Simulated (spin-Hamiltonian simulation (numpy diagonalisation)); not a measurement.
# EPR of Cr⁵⁺ as the crystal turns

Each point is a computed resonance of Cr⁵⁺ at 9.4 GHz for one direction of the field in the zx plane. Spin S = 1/2; g = 1.9711, 1.9902 and 1.9345 along x, y and z. Nuclei are left out.

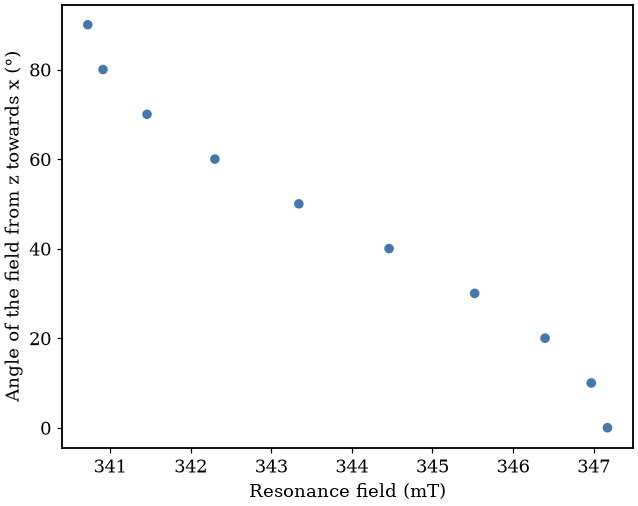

A spin 1/2 has one line at each angle. It sits at 347.2 mT with the field along z and at 340.7 mT along x, which gives g = 1.935 and 1.971 by hν = g μ_B B. In between g follows g² = gz² cos²θ + gx² sin²θ.
